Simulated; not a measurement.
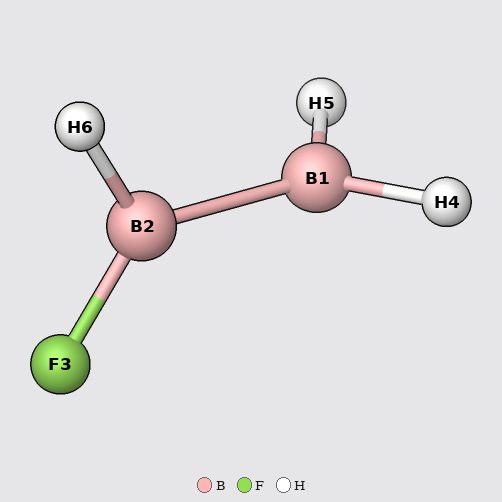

Atoms carry their numbers in the input. The computed structure is the end point of a PBE-D4/def2-SVP optimisation. No frequency run is at hand to confirm it as a minimum.

Question: What is the geometry at B1?

Answer: B1 has 3 neighbours (B2 at 1.68, H4 at 1.22, H5 at 1.22 Å); the arrangement is trigonal planar.

Question: Describe the coordination of atom 2.

Answer: B2 has 3 neighbours (B1 at 1.68, F3 at 1.34, H6 at 1.23 Å); the arrangement is trigonal planar.

The calculation behind this (6 atoms in its input) took 15 s on 2 threads of Arm Neoverse V2. The host was shared with other jobs. The program was a development build.
